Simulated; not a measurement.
# SnS2/SnS2/SnS2 (1T multilayer): a band-gap study from PBE to G0W0 at the band limit

Wanted: the gap of SnS2/SnS2/SnS2 (1T multilayer) by functionals, hybrids and G0W0, carried to the basis limit, with what remains uncertain.

Calculated with an electronic-structure code; density functionals, hybrids, G0W0, plane waves, PAW.

### Step 1. Set-up

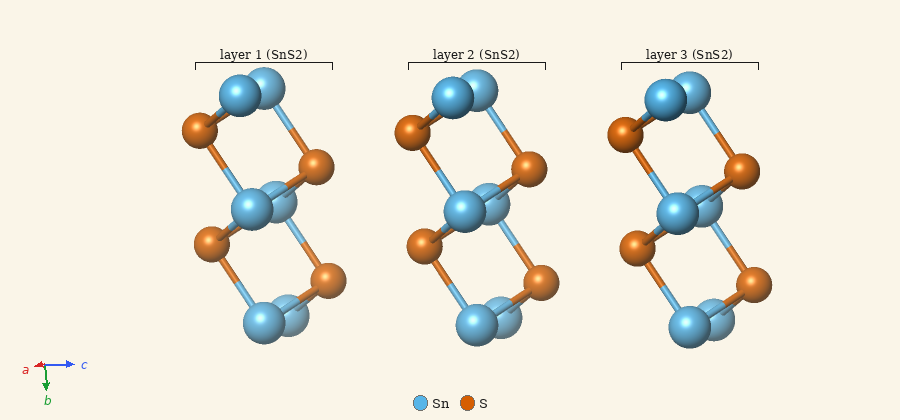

The cell as given, from the side, with the c axis across the page (tin blue, sulfur orange). 1×2×1 cells are drawn. Some periodic images of atoms are drawn too.

The cell holds 9 atoms: 3 Sn and 6 S. Cell: a = 3.700 Å, b = 3.700 Å, c = 56.600 Å, α = 90.0°, β = 90.0°, γ = 120.0°. Regions: layer 1 (SnS2), 3 atoms (1 Sn and 2 S); layer 2 (SnS2), 3 atoms (1 Sn and 2 S); layer 3 (SnS2), 3 atoms (1 Sn and 2 S). Vacuum lies along c.

The start is a generated structure, not a measured one. At the settings of the band run the largest force is still 0.09 eV/Å. The Coulomb interaction is cut off across the vacuum.

### Step 2. Relaxing the structure

Gaps follow bond lengths, so the structure is brought to rest first.

This step: DFT, PBE-D3(BJ), plane waves, PAW; PAW set soft_1.

File input.yaml:

```yaml
crystal:
  lattice:
    - [3.7, 0.0, 0.0]
    - [-1.85, 3.204293994, 0.0]
    - [0.0, 0.0, 56.6]
  atoms:
    - { symbol: Sn, position: [0.0, 0.0, 0.3957597173] }
    - { symbol: S, position: [0.3333333333, 0.6666666667, 0.4213780919] }
    - { symbol: S, position: [0.6666666667, 0.3333333333, 0.3701413428] }
    - { symbol: Sn, position: [0.0, 0.0, 0.5] }
    - { symbol: S, position: [0.3333333333, 0.6666666667, 0.5256183745] }
    - { symbol: S, position: [0.6666666667, 0.3333333333, 0.4743816255] }
    - { symbol: Sn, position: [0.0, 0.0, 0.6042402827] }
    - { symbol: S, position: [0.3333333333, 0.6666666667, 0.6298586572] }
    - { symbol: S, position: [0.6666666667, 0.3333333333, 0.5786219081] }
  periodic: [true, true, false]
kpoints:
  mp_grid: { grid: [6, 6, 1] }
hamiltonian:
  xc: pbe
  dispersion: d3bj
  pseudopotentials: { kind: paw, paw: { folder: soft_1 } }
scf:
  occupations: { method: fermi_dirac, width: 0.02 }
relax:
  f_tol: 0.01
  max_steps: 100
  cell: {}
```

Launch:

```
dft run input.yaml --threads 3 --pin off --max-ram 92160MiB --backend cuda --events-out ev --progress --plain --runs-dir out --devices 1 --max-vram 13GiB
```

Numbers of over 12 decimals in the logs are rounded to 6 here.

The program printed:

```text
GPUs: using 1 of 1 available (devices: 1).
Engine: dft, x86_64-unknown-linux-gnu
Pseudopotentials: kind: paw
Pseudopotential: Sn, paw, valence charge 14, recommended cutoff 420 eV (normal), soft_1/Sn.paw
Pseudopotential: S, paw, valence charge 6, recommended cutoff 420 eV (normal), soft_1/S.paw
Functional definition: PBE
  parameter kappa = 0.804
  parameter beta = 0.066725
  exchange = pbe_x(kappa = kappa, mu = beta*pi^2/3)
  correlation = pbe_c(beta = beta)
device memory: the entry about to start is reckoned to put 4.9 GiB on a device that reports 43.1 GiB free (of which the cap on the GPU budget leaves the run 13.0 GiB)
GPU FFT provider: cuFFT
GPU libraries: cuBLAS 13.8.2, cuFFT 12.4.0, cuSOLVER 12.3.4
Crystal: 9 atoms, lattice volume = 671.043 Å³
Basis set: ecut = 420 eV, 13125 PW (Γ), exchange–correlation on 50×50×768 points (8 copies of the dense FFT grid, shifted against one another)
Bands: 48, of which v1, the nominal top of the filled ones, is band 39 counted from 1 (38 counted from 0)
Symmetry: 12 space group operations
Space group: P-3m1 (ITA 164), of the structure as read, at distance tolerance 8.8e-5 Å
k-points: 7 of 36
Non-local potential: Sn, projectors of the file, l = 0: 2, l = 1: 2, l = 2: 2, l = 3: 1
Non-local potential: S, projectors of the file, l = 0: 2, l = 1: 2, l = 2: 1
PAW form: soft (Blöchl's): semilocal exchange-correlation on the pseudo side does not see the compensation charge
PAW one-centre angular grid: Sn, 590 points (default); XC on 64 Gauss nodes
PAW one-centre angular grid: S, 110 points (default); XC on 64 Gauss nodes
Initial density: superposition of atomic densities (neutral atoms: chi_scale 0, normalization atom)
Initial wavefunctions: pseudopotential atomic-orbital guess
GPU buffer pool allocated for 240000 grid points (all kernels)
GPU transforms: local potential and band sums: pruned to the plane-wave sphere, on 25×25×384
Functional: x = pbe(κ = 0.804, μ = 0.219515), c = pbe(β = 0.066725)
SCF iter   1: F=—  HF=-23492.717749 eV  |F-HF|=—  |Δ(HF+E_count)|=         —  Δρ=2.26e-2  dr2=5.45e0  ethr=3.10e-3  ⟨swp⟩=18.0  Hψ=2601  notcnv=0
preconditioner: auto → Resta (q_TF=auto, 1.906 Å⁻¹)  ε∞=1.7  [insulator: Δε(μ)=2.095 eV  Ē_g=15.134 eV  σ=0.020 eV  W_gap=1.00  n_scr=34 (ndim 8)  ℏωp=12.7 eV  f_vac=0.675  D(μ)=0.00/eV (n_scr^D=0)  ε∞_Penn≈1.7  vacuum switching on, ρ_ref=1.7e-2 e/Å³]
SCF iter   2: F=—  HF=-23491.191277 eV  |F-HF|=—  |Δ(HF+E_count)|=    1.53e0  Δρ=9.35e-3  dr2=4.78e-1  ethr=3.10e-3  ⟨swp⟩=5.0  Hψ=919  notcnv=0  defer=22
SCF iter   3: F=—  HF=-23491.131303 eV  |F-HF|=—  |Δ(HF+E_count)|=   6.00e-2  Δρ=4.48e-3  dr2=8.67e-2  ethr=6.13e-4  ⟨swp⟩=4.1  Hψ=649  notcnv=0  defer=22
[...]
SCF converged after 8 iterations
Free energy (F): -23491.169429 eV
Harris-Foulkes:  -23491.169429 eV  (|F-HF|=1.53e-10)
Internal energy: -23491.169429 eV  (E = F + TS)
E sigma→0 (E₀):  -23491.169429 eV
Fermi energy:    -5.956610 eV
--- Per-component energies (eV) ---
  E_band       = -1378.427989
  E_kinetic    = 1137.011176
  E_local      = -407175.733686  (includes V_loc(G=0)·N_el)
  E_nonlocal   = 643.193883
  E_hartree    = 202894.428096
  E_xc         = -907.040216
  E_vxc        = -732.332207  (∫ρ·V_xc dr)
  E_paw        = -16767.319257  (= ΣΔE_a)
  E_vpaw       = -1039.424340  (= ΣTr[D̂ρ^β])
  E_aug_tail   = 0.000883  (compensation charges beyond the density's cutoff)
  E_ewald      = 196686.933697
  E_disp       = -2.644005  (pairwise vdW)
  E_smearing   = -0.000000  (= −TS)
  E_closure    = -0.000000  (closes the sum)
  Σ components = -23491.169429   (vs F -23491.169429, Δ=0.00e0)
--- Forces (eV/Å), atoms counted from 1 ---
  atom   1  Sn    -0.00000000     0.00000000     0.00139678
  atom   2  S      0.00000000     0.00000000     0.00252878
  atom   3  S     -0.00000000    -0.00000000    -0.00042340
  atom   4  Sn     0.00000000     0.00000000     0.00000000
  atom   5  S      0.00000000     0.00000000     0.00219818
  atom   6  S      0.00000000    -0.00000000    -0.00219818
  atom   7  Sn     0.00000000    -0.00000000    -0.00139678
  atom   8  S      0.00000000     0.00000000     0.00042340
  atom   9  S     -0.00000000    -0.00000000    -0.00252878
  max |Σ_I F_I| component: 3.70e-17 eV/Å
--- 2D stress c σ (N/m, compression-positive) ---
        0.011425      -0.000000       0.000000
       -0.000000       0.011425       0.000000
        0.000000       0.000000       0.000000
  P = ½ c Tr σ = 0.0114 N/m
--- Band table (eV; the first three rows and the last of 7) ---
  k-point 0: bands = [... 35 lower, -6.8877, -6.8737, -6.8488, -6.8488, -4.6454, -4.1977, -3.7553, -2.9806, ... 5 higher]
  k-point 1: bands = [... 35 lower, -6.9064, -6.8005, -6.7553, -6.7289, -3.9844, -3.8454, -3.7109, -2.1712, ... 5 higher]
  k-point 2: bands = [... 35 lower, -7.1022, -6.9814, -6.9558, -6.8425, -4.8885, -4.6571, -4.4923, -1.9342, ... 5 higher]
  k-point 6: bands = [... 35 lower, -7.4330, -7.4330, -7.0433, -7.0433, -4.5343, -4.1430, -3.7569, -1.1106, ... 5 higher]
--- Relaxed structure (4 steps of the walk, 3 accepted, 1 SCFs on fresh bases) ---
  F+E_penalty+E_count = -23491.16942881 eV   max|allowed force component| = 2.529e-3 eV/Å   (the final SCF, on the basis selected at the relaxed cell)
  cell:  # Å, volume = 660.0002 Å³
    - [3.669429, 0.0, 0]
    - [-1.834715, 3.177819, 0]
    - [0, 0, 56.6]
  atoms:
    - { symbol: Sn, position: [0, 0, 0.397197] }
    - { symbol: S, position: [0.333333, 0.666667, 0.423325] }
    - { symbol: S, position: [0.666667, 0.333333, 0.371025] }
    - { symbol: Sn, position: [0, 0, 0.5] }
    - { symbol: S, position: [0.333333, 0.666667, 0.526113] }
    - { symbol: S, position: [0.666667, 0.333333, 0.473887] }
    - { symbol: Sn, position: [0, 0, 0.602803] }
    - { symbol: S, position: [0.333333, 0.666667, 0.628975] }
    - { symbol: S, position: [0.666667, 0.333333, 0.576675] }
```

It took 16 s on 1 × NVIDIA H100 80GB HBM3 (shared by 6 runs) with 3 threads of AMD EPYC 7R13 (Zen 3), shared host; peak memory 1.1 GiB; 19 s of CPU time.

The steps of the relaxation:

| step | energy less that of the first step (eV) | largest force component (eV/Å) | volume (Å³) |
| --- | --- | --- | --- |
| 1 | 0.0000 | 0.2328 | 671.04 |
| 2 | 0.0720 | 0.5602 | 645.46 |
| 3 | -0.0321 | 0.0094 | 661.59 |
| 4 | -0.0327 | 0.0026 | 660.00 |
| 5* | -0.0325 | 0.0025 | 660.00 |

Relaxation steps marked * repeat the geometry before them on a plane-wave basis chosen anew for their cell, so energy and pressure can jump there. Relaxation step 2 was tried and not accepted.

The run keeps the 12 symmetry operations that it works with, so distortions that break them were not tested.

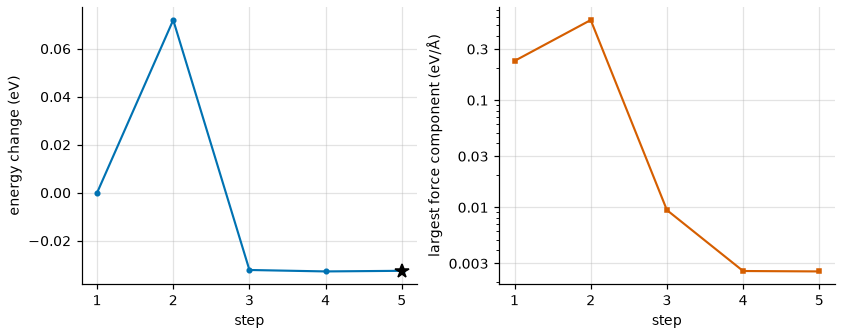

Energy and largest force along the relaxation. Stars mark steps on a basis chosen anew.

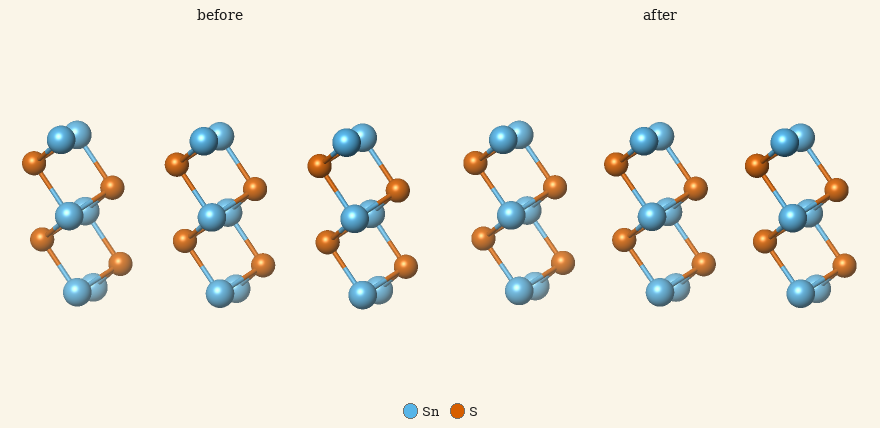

Before and after, at one scale.

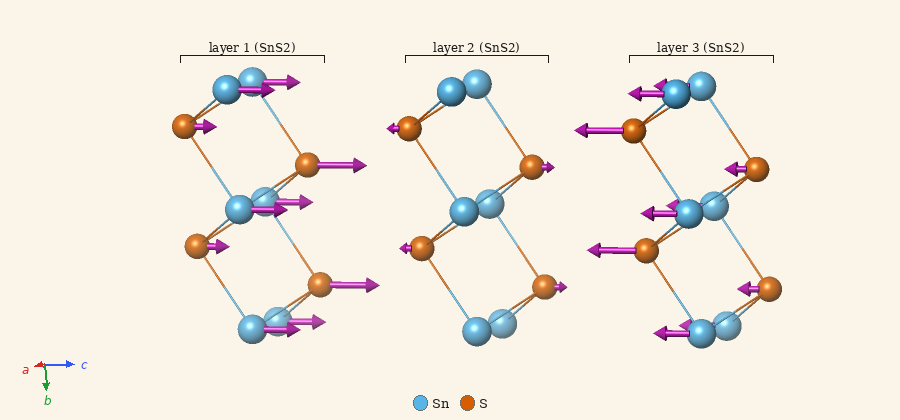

Displacements in the relaxation, exaggerated, measured against the changing cell; the longest in the cell stands for 0.11 Å. 1×2×1 cells are drawn. Some periodic images of atoms are drawn too.

| cell as run | before | after | change |
| --- | --- | --- | --- |
| a (Å) | 3.700 | 3.669 | -0.8 % |
| b (Å) | 3.700 | 3.669 | -0.8 % |

The atoms that moved most (Å, along periodic axes as changes of fractional coordinates times the final cell, across vacuum about the mean position):

| atom | dx | dy | dz | length |
| --- | --- | --- | --- | --- |
| S2 | 0.000 | 0.000 | 0.110 | 0.110 |
| S9 | 0.000 | 0.000 | -0.110 | 0.110 |
| Sn1 | 0.000 | 0.000 | 0.081 | 0.081 |
| Sn7 | 0.000 | 0.000 | -0.081 | 0.081 |
| S3 | 0.000 | 0.000 | 0.050 | 0.050 |
| S8 | 0.000 | 0.000 | -0.050 | 0.050 |
| S6 | 0.000 | 0.000 | -0.028 | 0.028 |
| S5 | 0.000 | 0.000 | 0.028 | 0.028 |

The relaxed structure:

```cif
data_structure
_symmetry_space_group_name_H-M 'P 1'
_symmetry_Int_Tables_number 1
_cell_length_a 3.6694
_cell_length_b 3.6694
_cell_length_c 56.6000
_cell_angle_alpha 90.000
_cell_angle_beta 90.000
_cell_angle_gamma 120.000
_cell_volume 660.00
loop_
_atom_site_label
_atom_site_type_symbol
_atom_site_fract_x
_atom_site_fract_y
_atom_site_fract_z
_atom_site_occupancy
Sn1 Sn 0.00000 0.00000 0.39720 1
S2 S 0.33333 0.66667 0.42332 1
S3 S 0.66667 0.33333 0.37103 1
Sn4 Sn 0.00000 0.00000 0.50000 1
S5 S 0.33333 0.66667 0.52611 1
S6 S 0.66667 0.33333 0.47389 1
Sn7 Sn 0.00000 0.00000 0.60280 1
S8 S 0.33333 0.66667 0.62897 1
S9 S 0.66667 0.33333 0.57668 1
```

### Step 3. PBE bands

Levels along a band path, at the cheap level, show where the edges lie and whether the meshes to come will hold them.

This step: DFT, PBE, plane waves, PAW; PAW set soft_1.

The cell differs from the one that the last finished run ended in (c 56.600 → 52.400 Å).

File input.yaml:

```yaml
crystal:
  lattice:
    - [3.6694290273, 0.0, 0.0]
    - [-1.8347145136, 3.177818755, 0.0]
    - [0.0, 0.0, 52.4]
  atoms:
    - { symbol: Sn, position: [0.0, 0.0, 0.3889568401] }
    - { symbol: S, position: [0.3333333333, 0.6666666667, 0.4171788905] }
    - { symbol: S, position: [0.6666666667, 0.3333333333, 0.3606875406] }
    - { symbol: Sn, position: [0.0, 0.0, 0.5] }
    - { symbol: S, position: [0.3333333333, 0.6666666667, 0.5282058993] }
    - { symbol: S, position: [0.6666666667, 0.3333333333, 0.4717941007] }
    - { symbol: Sn, position: [0.0, 0.0, 0.6110431599] }
    - { symbol: S, position: [0.3333333333, 0.6666666667, 0.6393124594] }
    - { symbol: S, position: [0.6666666667, 0.3333333333, 0.5828211095] }
  periodic: [true, true, false]
kpoints:
  mp_grid: { grid: [6, 6, 1] }
  band_path:
    path:
      - [0, 0, 0]
      - [0.5, 0, 0]
      - [0.3333333333333, 0.3333333333333, 0]
      - [0, 0, 0]
    npoints: 10
hamiltonian:
  xc: pbe
  pseudopotentials: { kind: paw, paw: { folder: soft_1 } }
scf:
  occupations: { method: fermi_dirac, width: 0.02 }
  n_extra_bands: 7
output:
  eigenvalues: true
  forces: true
  stress: true
  write_density: true
  write_potential: true
  elf: true
  volumetric_format: npy
```

The program printed:

```text
[...]
GPUs: using 1 of 1 available (devices: 1).
[...]
GPU FFT provider: cuFFT
GPU libraries: cuBLAS 13.8.2, cuFFT 12.4.0, cuSOLVER 12.3.4
Crystal: 9 atoms, lattice volume = 611.025 Å³
Basis set: ecut = 420 eV, 11923 PW (Γ), exchange–correlation on 50×50×720 points (8 copies of the dense FFT grid, shifted against one another)
Bands: 46, of which v1, the nominal top of the filled ones, is band 39 counted from 1 (38 counted from 0)
Symmetry: 12 space group operations
[...]
k-points: 7 of 36
[...]
GPU buffer pool allocated for 225000 grid points (all kernels)
[...]
SCF iter   1: F=—  HF=-23490.060397 eV  |F-HF|=—  |Δ(HF+E_count)|=         —  Δρ=2.35e-2  dr2=5.34e0  ethr=3.10e-3  ⟨swp⟩=18.6  Hψ=2412  notcnv=0
[...]
SCF iter  11: F=-23488.525423 eV  HF=-23488.525423 eV  |F-HF|=2.10e-8  |Δ(HF+E_count)|=   1.81e-7  Δρ=1.26e-6  dr2=2.87e-8  ethr=1.28e-10  ⟨swp⟩=30.4  Hψ=4494  notcnv=0
SCF 1 converged in 11 iterations: F = -23488.525423 eV  dr2 = 2.87e-8
[...]
NSCF: frozen V_eff on 31 k-points
SCF converged after 11 iterations
Free energy (F): -23488.525423 eV
[...]
Internal energy: -23488.525423 eV  (E = F + TS)
E sigma→0 (E₀):  -23488.525423 eV
Fermi energy:    -5.956507 eV
[...]
--- Forces (eV/Å), atoms counted from 1 ---
  atom   1  Sn    -0.00000000     0.00000000    -0.06783327
  atom   2  S      0.00000000     0.00000000    -0.02249857
  atom   3  S      0.00000000    -0.00000000    -0.08759098
  atom   4  Sn     0.00000000     0.00000000     0.00000000
  atom   5  S     -0.00000000     0.00000000    -0.00857040
  atom   6  S      0.00000000    -0.00000000     0.00857040
  atom   7  Sn     0.00000000    -0.00000000     0.06783327
  atom   8  S     -0.00000000     0.00000000     0.08759098
  atom   9  S      0.00000000    -0.00000000     0.02249857
  max |Σ_I F_I| component: 3.12e-17 eV/Å
--- 2D stress c σ (N/m, compression-positive) ---
        3.847761      -0.000000       0.000000
       -0.000000       3.847761       0.000000
        0.000000       0.000000       0.000000
  P = ½ c Tr σ = 3.8478 N/m
--- Band table (eV; the first three rows and the last of 7) ---
  k-point 0: bands = [... 35 lower, -6.8876, -6.8736, -6.8487, -6.8487, -4.6453, -4.1976, -3.7552, -2.9804, ... 3 higher]
  k-point 1: bands = [... 35 lower, -6.9062, -6.8004, -6.7552, -6.7288, -3.9842, -3.8454, -3.7107, -2.1711, ... 3 higher]
  k-point 2: bands = [... 35 lower, -7.1021, -6.9813, -6.9558, -6.8424, -4.8884, -4.6570, -4.4921, -1.9340, ... 3 higher]
  k-point 6: bands = [... 35 lower, -7.4329, -7.4329, -7.0432, -7.0432, -4.5342, -4.1429, -3.7568, -1.1105, ... 3 higher]
```

The job ended after 10 s (1 × NVIDIA H100 80GB HBM3 (shared by 6 runs) with 3 threads; peak memory 1.1 GiB; 12 s of CPU time).

This step gave:

| Quantity | Value |
| --- | --- |
| filled bands | 39 |
| gap | 1.472 eV |
| valence top at | k = (0.100, 0.100, 0.000) |
| conduction bottom at | k = (0.450, 0.000, 0.000) |
| least direct gap | 1.717 eV |
| cell height | 52.4 Å |
| thickness between outer atoms | 14.60 Å |
| ionisation potential (top face) | 6.674 eV |
| electron affinity (top face) | 5.202 eV |

The gap is indirect, with the least direct gap 0.25 eV higher.

Electronic bands along the path, in eV, zero at the top of the highest nominally filled band:

| point | band 36 | band 37 | band 38 | band 39 | band 40 | band 41 | band 42 | band 43 |
| --- | --- | --- | --- | --- | --- | --- | --- | --- |
| Γ | -0.21 | -0.20 | -0.17 | -0.17 | 2.03 | 2.48 | 2.92 | 3.69 |
| M | -0.59 | -0.54 | -0.38 | -0.25 | 1.47 | 1.48 | 1.67 | 4.55 |
| K | -0.76 | -0.76 | -0.37 | -0.37 | 2.14 | 2.53 | 2.92 | 5.56 |
| Γ | -0.21 | -0.20 | -0.17 | -0.17 | 2.03 | 2.48 | 2.92 | 3.69 |

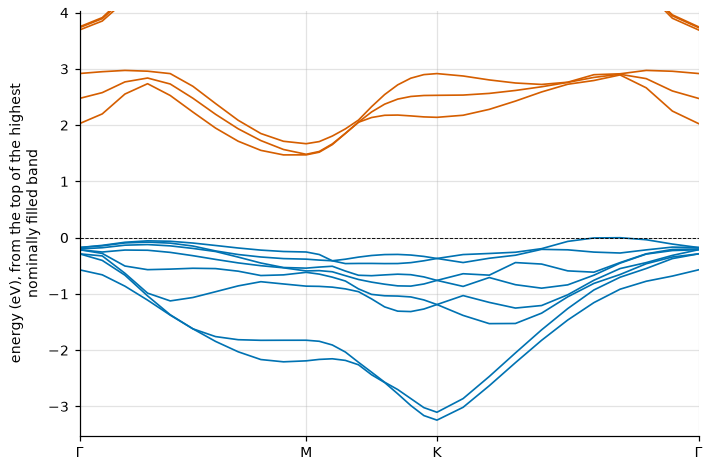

Electronic bands along the path; lines of filled and empty bands in two colours.

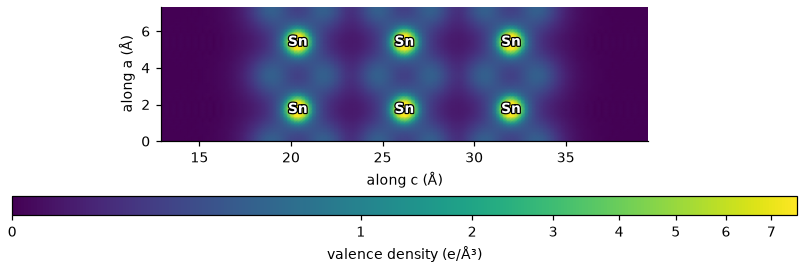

Valence density in the ca plane at fractional y = 0.000, with atoms of Sn within 0.2 Å of it. It is the smooth field of the valence electrons, not physical close to the nuclei. The map starts off the cell's origin, so that atoms lie inside it. The colour scale is stretched toward low values. The far vacuum is left out of the map.

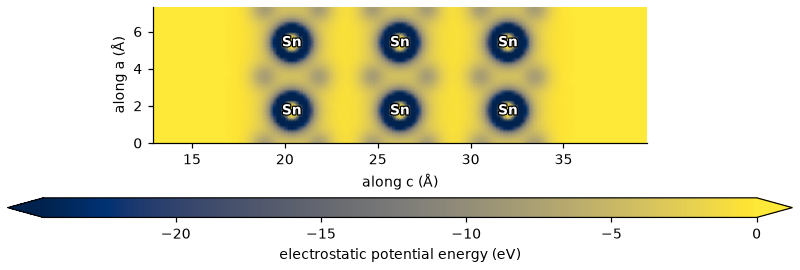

Electrostatic potential energy in the ca plane at fractional y = 0.000, with atoms of Sn within 0.2 Å of it. With pseudopotentials it is smooth inside the atoms' cores, unlike the true potential. The map starts off the cell's origin, so that atoms lie inside it. The far vacuum is left out of the map.

### Step 4. PBE+SOC

The many-body steps leave out spin-orbit coupling, so its effect is taken from a two-component run, with twice the bands.

This step: DFT, PBE with spin-orbit coupling, plane waves, PAW; PAW set soft_1.

input.yaml, the sections that differ from step 3:

```yaml
kpoints:
  mp_grid: { grid: [6, 6, 1] }
  band_path:
    path:
      - [0.0, 0.0, 0.0]
      - [0.5, 0.0, 0.0]
      - [0.3333333333, 0.3333333333, 0.0]
      - [0.1, 0.1, 0.0]
      - [0.45, 0.0, 0.0]
    npoints: 1
hamiltonian:
  xc: pbe
  pseudopotentials: { kind: paw_fr, paw: { folder: soft_1 } }
scf:
  occupations: { method: fixed }
  n_extra_bands: 14
magnetization:
  noncollinear: true
  spin_orbit: true
# crystal, output: as in step 3
```

The program printed:

```text
[...]
GPUs: using 1 of 1 available (devices: 1).
[...]
non-collinear run that drives no moment, with spin-orbit: no starting moment large enough to seed its density (crystal.atoms[].spin), no starting occupations that ask for one, no magnetisation constraint and no magnetic field, so the semilocal B_xc is pinned to zero
[...]
k-point 1: bands = [... 74 lower, -6.7640, -6.7640, -6.7128, -6.7128, -3.9824, -3.9824, -3.8427, -3.8427, ... 10 higher]
  k-point 2: bands = [... 74 lower, -6.9493, -6.9493, -6.8376, -6.8376, -4.8839, -4.8839, -4.6532, -4.6532, ... 10 higher]
  k-point 6: bands = [... 74 lower, -7.0489, -7.0489, -7.0348, -7.0348, -4.5297, -4.5297, -4.1384, -4.1384, ... 10 higher]
[key lines of the parts left out:]
SCF converged after 12 iterations
Magnetization: |M| = 0.0000 μB,  M = (+0.0000, +0.0000, +0.0000) μB
Free energy (F): -23494.966040 eV
Fermi energy:    -6.712822 eV
P = ½ c Tr σ = 3.7893 N/m
```

The job ended after 9.7 s (1 × NVIDIA H100 80GB HBM3 (shared by 6 runs) with 3 threads; peak memory 1.5 GiB).

This step gave:

```yaml
gap: 1.474 eV
valence_top_at: k = (0.100, 0.100, 0.000)
conduction_bottom_at: k = (0.450, 0.000, 0.000)
least_direct_gap: 1.720 eV
ionisation_potential_top_face: 6.670 eV
electron_affinity_top_face: 5.196 eV
```

The gap is that of PBE.

(Part 1 of 2 ends here.)

[Paths, hosts, dates, memory and timing lines, banners, echoed tables and standing remarks are left out of the program output.]

[Logs are printed without paths, hosts, clocks, repeated set-up lines and the standing remarks that a program may print on its own settings, such as how far it seeks lower states.]

[Runs of the session that timed out or met a known fault of the program may be left out.]

[Cells called generated may have been cut or substituted from an entry of the Crystallography Open Database or the Materials Project.]

[Hosts, paths, dates, database ids (printed as entryN), source tags and the programs' standing remarks are cut or masked in the printed files.]
